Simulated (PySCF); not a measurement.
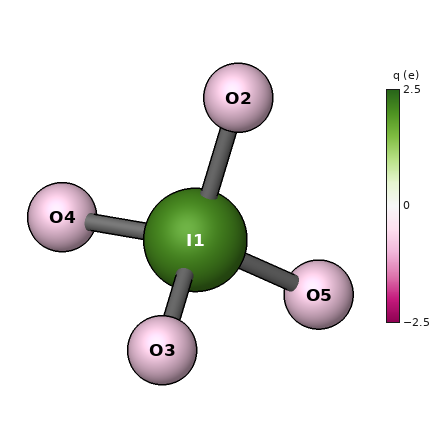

Atoms are coloured by their atomic polar tensor charges. The species has charge −1 and is a spin singlet. Computed geometry: PBE0/def2-SVPD with core potentials optimisation. Level of theory: RKS-based PBE0, I def2-SVPD with ECP28, O def2-SVPD; scalar-relativistic core potentials; density fitting (PySCF 2.14.0).

List the atomic polar tensor charges.

```
atom  value (e)
  I1       2.04
  O2      −0.76
  O3      −0.76
  O4      −0.76
  O5      −0.76
```

Run time: the PySCF run behind this (5 atoms in its input) took 14 s of wall time on 4 threads (processor not recorded).
